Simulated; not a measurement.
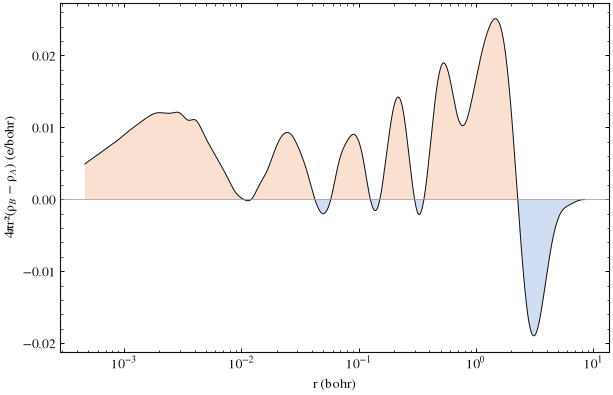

Hs⁺ (Z = 108, 107 electrons) in [Rn] 5f14 6d5 7s2 was computed by two methods: XLYP; exchange-only B88. Both runs are scalar-relativistic and spherical. Computed with the in-house radial solver.

The plot shows the radial density of run B less that of run A; on the logarithmic r axis, areas aren't charges.

A is exchange-only B88 and B is XLYP.

**How do the two densities differ?**

B holds 0.033 electrons more than A where the difference is positive (most at r = 1.5 bohr) and as many fewer where it is negative (most at r = 3.1 bohr), out of 107 electrons.

Of two timed runs behind this, the shorter needed 0.24 s of wall time and the longer 0.25 s, on one thread (processor not recorded).
